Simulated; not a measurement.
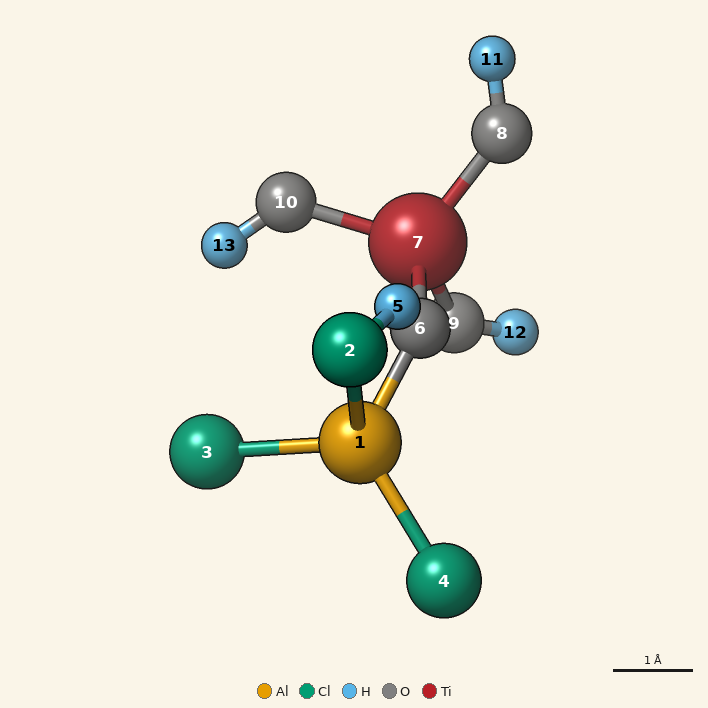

Figure made from data computed with an electronic-structure code.

Orthographic view with a scale bar. Charge 0, singlet. Geometry: start.

Give an XYZ file in the frame of the picture: x to the right, y up, z towards the viewer, origin at the mean of the atomic positions.

```xyz
13
AlCl3H4O4Ti
Al  -0.38  -1.73   0.96
Cl  -0.51  -0.54   3.28
Cl  -2.34  -1.84   0.18
Cl   0.69  -3.49   1.27
H    0.10   0.01   2.22
O    0.39  -0.27   0.70
Ti   0.35   0.84  -0.77
O    1.43   2.22  -0.54
O    0.82  -0.20  -2.14
O   -1.33   1.34  -0.96
H    1.31   3.18  -0.49
H    1.60  -0.32  -2.68
H   -2.12   0.79  -1.03
```

Run time: the PBE0-D4/def2-SVP run behind this (13 atoms in its input) took 5.3 min (wall time) on 4 threads of AMD EPYC 7R13. The host was shared with other jobs. The program was a development build.
